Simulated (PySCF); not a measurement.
## Electronic structure of CH2O2 in real space

```csv
atom,x (Å),y (Å),z (Å)
O,-0.6031,1.1918,-0.0202
C,-0.3695,0.0228,-0.0601
O,0.7196,-0.5606,0.4105
H,-1.0343,-0.7372,-0.4980
H,1.3218,0.0947,0.8030
```

Geometry: GFN2-xTB.

Level of theory: PySCF, PBE0/pcSseg-1, SCF density, gas phase, non-relativistic.

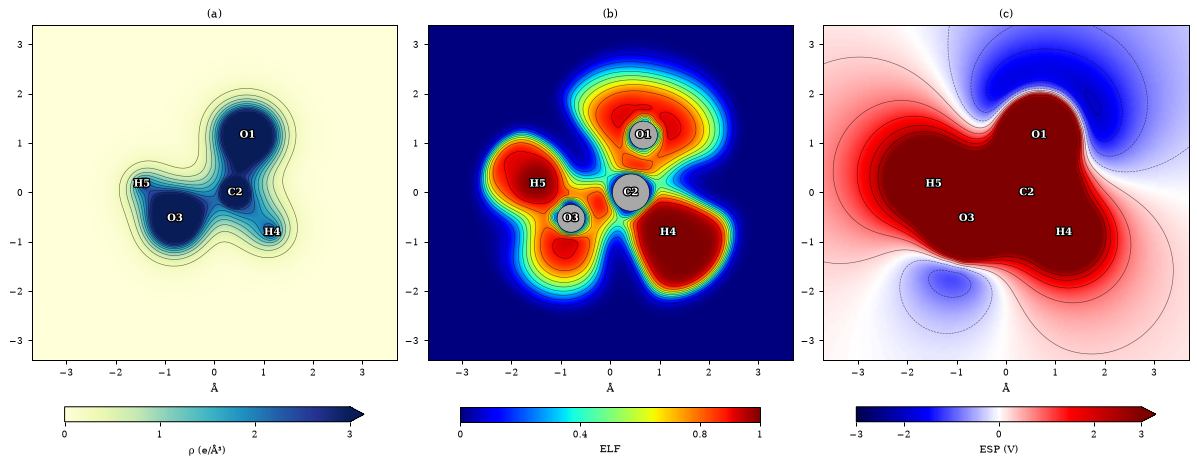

Figure 1. (a) electron density; (b) ELF; (c) molecular electrostatic potential on the molecular plane. Grey discs cover the atomic cores in the ELF map.

**Describe what can be read from this map.**

- The plane passes through O, C and H nuclei.
- C–O (1.19 Å): ρ at the midpoint is about 3.4 e/Å³; the ELF peaks at about 0.85 between the atoms; a multiple bond.
- O–H (0.97 Å): ρ is about 3.7 e/Å³ halfway; the ELF climbs to about 1 towards the hydrogen, as it does in any bond to H (a covalent bond by its length).
- C–O (1.32 Å): ρ is about 2.6 e/Å³ halfway; the ELF peaks at about 0.90 between the atoms, as expected for a polar covalent bond.
- C–H (1.10 Å): ρ at the midpoint is about 2.1 e/Å³; the ELF climbs to about 1 towards the hydrogen: a covalent bond by its length.
- The ELF also peaks beside O3 and O1, away from the bonds: lone-pair regions.
- In this plane, outside the dense part of the molecule, the potential is most negative (−2.0 V) near O1.

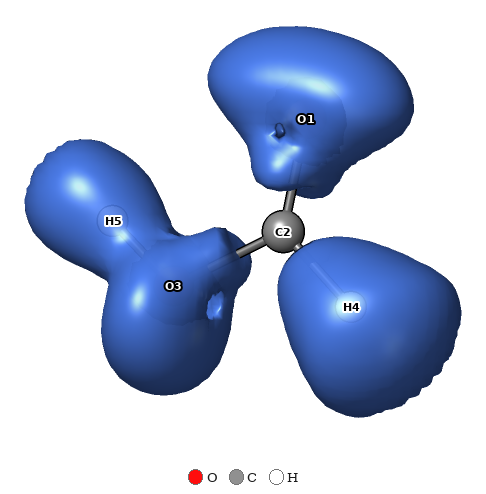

Figure 2. Isosurface of the ELF at 0.75 (blue), seen at a tilt. Core shells and regions of very low density are left out.

**Where are the electrons localised?**

At this value the surface marks out one region around a hydrogen nucleus, one region on O in which the atom's valence shell and bonds are merged and one joined region spread over several atoms (H, O), in which their bonds and any lone pairs are merged.

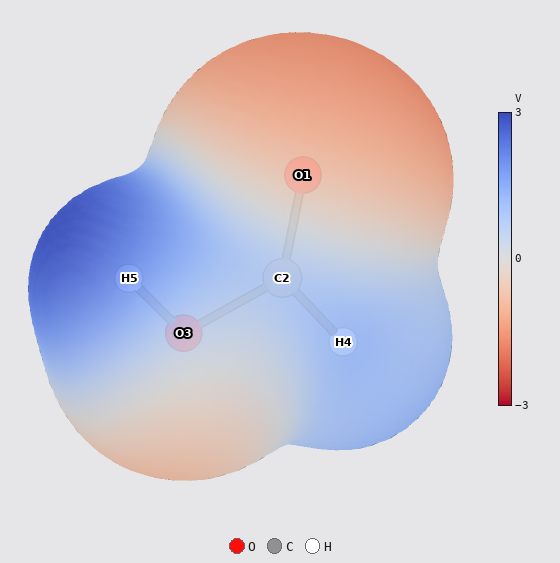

Figure 3. The molecular electrostatic potential painted on the density surface at 0.002 e/bohr³, seen at a tilt; the colour scale runs from red (negative) to blue (positive).

**Describe the electrostatic potential map.**

The most negative region (about −1.6 V) lies over O1, the most positive (about +2.8 V) over H5. O1 is a likely acceptor of a hydrogen bond.

**What dipole moment does the calculation give?**

Its dipole moment is 1.67 D.

Time and hardware: the PBE0/pcSseg-1 NMR shielding run behind this (5 atoms in its input) needed 1.9 s (wall time) on one thread of Intel Xeon Platinum 8581C, with a peak memory of 0.29 GiB. The host was shared with other jobs.
